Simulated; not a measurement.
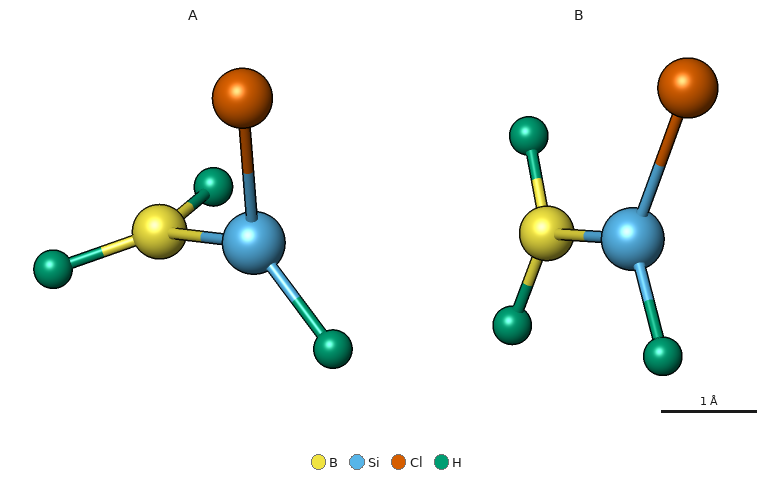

Two geometries of BSiH3Cl (charge +1), drawn at one scale. One is the start of a relaxation, the other its converged end. Style: ball-and-stick. Shown from a free direction.

All numbers below come from RKS PBE0-D4/def2-TZVP. Set-up: force threshold 0.005 eV/Å; at most 200 steps.

Which one is relaxed?

Answer. Structure A is the relaxed one. The energy falls by 25.2 kJ/mol in 12 accepted moves (14 points after the start). Largest force component: 1 eV/Å at the start, 0.0015 eV/Å at the end. The line search rejected the trial steps at points 10, 13 of the run, counted from 0. The atom that moves furthest after the best rigid fit is an H atom (1.09 Å). Largest moves by element: H 1.09 Å, Cl 0.68 Å, Si 0.09 Å, B 0.03 Å. Among the contacts that change: B–Si 1.972 → 2.009 Å, B–H 1.169 → 1.189 Å, H–Si 1.464 → 1.478 Å, Cl–Si 1.955 → 1.966 Å. Among the angles between lasting bonds that change: H–B–H 117.7° → 124.1°, B–Si–Cl 123.8° → 118.1°, Si–B–H 122.1° → 118.0°. Among other motions, groups turn about B–Si by about 90°. The run took 87 s on 2 threads of AMD EPYC 7R43 64-Core, on a shared host.
